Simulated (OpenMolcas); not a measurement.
# MP2/pc-2 run of CH3FS (SMILES FCS)

Aim: the energy difference between two shapes of CH3FS at MP2/pc-2, from 2 runs. 

The results are computed with OpenMolcas 26.06.

5 further runs of the same task are left out: 1 that didn't finish, 4 set aside as unsound or not needed.

### 1 The structure to begin with

The species is CH3FS (6 atoms), meant as a singlet with charge 0. SMILES: `FCS`. The coordinates come from a GFN2-xTB relaxation. This is one conformer, not always the lowest.

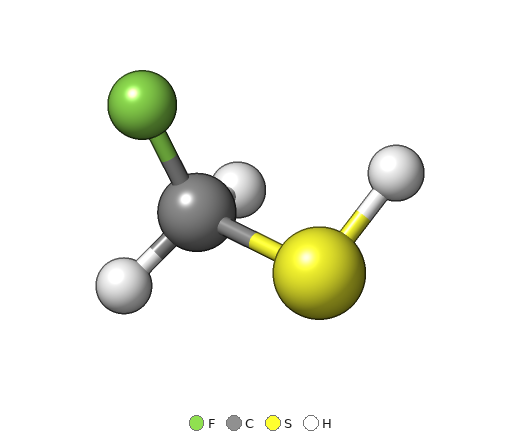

The structure, seen from a chosen angle (fluorine green, carbon grey, sulfur yellow, hydrogen white).

### 2 Energy and forces at MP2/pc-2

test.inp reads:

```
* CH3FS MP2

&GATEWAY
 Coord
 6
 bohr
 F      1.24784285     0.25586892    -2.47470974
 C     -0.05087143    -0.77138620    -0.51232365
 S     -1.52410191     1.63788232     1.44972229
 H      1.27422343    -1.89044422     0.60845402
 H     -1.57357494    -1.93443704    -1.27896664
 H      0.62646311     2.70249733     2.20784262
 Basis=pc-2
 Group=NoSym

&SEWARD

&SCF
 PrOrbitals=1 2

&MBPT2
 Frozen=7
 Grdt

&ALASKA
```

The run is started by

```
export MOLCAS_MEM=1860
pymolcas test.inp > test.log
```

The log of the run:

```text
--- Start Module: gateway ---
[...]
--- Stop Module: gateway /rc=_RC_ALL_IS_WELL_ ---
[...]
      Basis functions          136
[...]
       Convergence after  11 Iterations
[...]
::    Total SCF energy                               -536.6410489947
[...]
      Total spin, S                                     0.0000000000
[...]
      Total electronic charge=   34.000000
      Total            charge=   -0.000000
[...]
--- Start Module: mbpt2 ---
[...]
WARNING!
Default frozen orbitals as non valence orbitals is overwritten by user input.
Default values:   7
[...]
       Reference weight ( Cref**2 )         =        0.85888
::    Total MBPT2 energy                             -537.2234586262
[...]
      Dipole Moment (debye):
      Origin of the operator (angstrom)=   -0.2029    0.3756   -0.0422
                   X=  3.0553E-01               Y= -1.0580E+00               Z=  9.5079E-01           Total=  1.4549E+00
      Quadrupole Moment (debye*angstrom):
[...]
      Total MBPT2 calculations                          27.64     34.96
--- Stop Module: mbpt2 /rc=_RC_ALL_IS_WELL_ ---
[...]
--- Start Module: alaska ---
[...]
 *              Molecular gradients               *
 **************************************************
  Irreducible representation: a
 ------------------------------------------------------------------------------------------
                              X                       Y                       Z
 ------------------------------------------------------------------------------------------
  F1               -7.07621642369016E-03   -5.57974683063334E-03    1.16518640082504E-02
  C2                6.31576166955972E-03    1.51249576193280E-04   -1.61469016370315E-02
  S3               -1.04625374358491E-03    6.54422978067348E-03    6.24828063707206E-03
  H4                5.15829440452054E-03   -1.59941140866415E-03    3.19781215194714E-03
  H5               -2.64638060324662E-03   -1.70234754122012E-03   -4.96083664262592E-03
  H6               -7.05205303567435E-04    2.18602642362509E-03    9.78148246399968E-06
 ------------------------------------------------------------------------------------------
--- Stop Module: alaska /rc=_RC_ALL_IS_WELL_ ---
[...]
```

Wall time 66 s (1 thread of Arm Neoverse V2, shared host); peak memory 1.4 GiB.

### 3 The distorted shape, same level

test.input reads:

```
&GATEWAY
  Coord
  6
  bohr
  F      1.25330605     0.15205492    -2.60898612
  C     -0.11993525    -0.86066631    -0.48497364
  S     -1.40484130     1.67679745     1.48049270
  H      1.31837877    -1.96713309     0.72780534
  H     -1.55431863    -2.08895995    -1.29774107
  H      0.77899424     2.71642272     2.23166829
  Basis = pc-2
  Group = NoSym

&SEWARD

&SCF
  PrOrbitals = 1 2

&MBPT2
  Frozen = 7
  Grdt

&ALASKA
```

The run is started by

```
export MOLCAS_MEM=1860
pymolcas test.input > test.log
```

The log of the run:

```text
--- Start Module: gateway ---
[...]
--- Stop Module: gateway /rc=_RC_ALL_IS_WELL_ ---
[...]
      Basis functions          136
[...]
       Convergence after  11 Iterations
[...]
::    Total SCF energy                               -536.6305668418
[...]
      Total spin, S                                     0.0000000000
[...]
      Total electronic charge=   34.000000
      Total            charge=   -0.000000
[...]
--- Start Module: mbpt2 ---
[...]
WARNING!
Default frozen orbitals as non valence orbitals is overwritten by user input.
Default values:   7
[...]
       Reference weight ( Cref**2 )         =        0.85558
::    Total MBPT2 energy                             -537.2162456955
[...]
      Dipole Moment (debye):
      Origin of the operator (angstrom)=   -0.1764    0.3594   -0.0511
                   X=  1.0968E-01               Y= -1.0898E+00               Z=  1.3173E+00           Total=  1.7132E+00
      Quadrupole Moment (debye*angstrom):
[...]
      Total MBPT2 calculations                          27.39     33.99
--- Stop Module: mbpt2 /rc=_RC_ALL_IS_WELL_ ---
[...]
--- Start Module: alaska ---
[...]
 *              Molecular gradients               *
 **************************************************
  Irreducible representation: a
 ------------------------------------------------------------------------------------------
                              X                       Y                       Z
 ------------------------------------------------------------------------------------------
  F1                1.56248529480205E-02    1.20030922622281E-02   -2.49261991244474E-02
  C2               -4.88977148589422E-02   -7.51803918384475E-03   -8.88022441162839E-03
  S3                3.22524176722716E-03    1.04611076611461E-02    1.20110459183334E-02
  H4                2.61530660565943E-02   -1.71188961795203E-02    2.64796033247103E-02
  H5                3.03211913774737E-03   -6.02510734728146E-03   -8.80091853876208E-03
  H6                8.62434949364665E-04    8.19784278714941E-03    4.11669283186766E-03
 ------------------------------------------------------------------------------------------
--- Stop Module: alaska /rc=_RC_ALL_IS_WELL_ ---
[...]
```

It took 65 s on 1 thread of Arm Neoverse V2, shared host; peak memory 1.4 GiB.

### 4 Results

Level: MP2/pc-2, 7 core orbitals frozen.

```
                                                    quantity          value
                                   first shape: total energy  -537.22346 Eh
             first shape: dipole moment (mean-field density)         1.61 D
            first shape: HOMO energy (Hartree–Fock orbitals)      -10.44 eV
            first shape: LUMO energy (Hartree–Fock orbitals)        2.72 eV
          first shape: HOMO–LUMO gap (Hartree–Fock orbitals)       13.15 eV
    first shape: correlation energy (7 core orbitals frozen)     -582.4 mEh
                       first shape: largest force on an atom     0.892 eV/Å
                               distorted shape: total energy  -537.21625 Eh
         distorted shape: dipole moment (mean-field density)         1.90 D
        distorted shape: HOMO energy (Hartree–Fock orbitals)      -10.52 eV
        distorted shape: LUMO energy (Hartree–Fock orbitals)        2.64 eV
      distorted shape: HOMO–LUMO gap (Hartree–Fock orbitals)       13.16 eV
distorted shape: correlation energy (7 core orbitals frozen)     -585.7 mEh
                   distorted shape: largest force on an atom     2.585 eV/Å
                      energy change with the atoms displaced       0.196 eV
```

What this shows: With the atoms displaced the energy rises by 0.20 eV (4.5 kcal/mol). The first shape isn't relaxed at this level, so the change isn't measured from a minimum. The largest force (first shape) is 0.89 eV/Å: the shape isn't a stationary point for this species at this level. Mulliken charges (first shape) of the mean-field density run from -0.40 on F1 to +0.44 on C2.
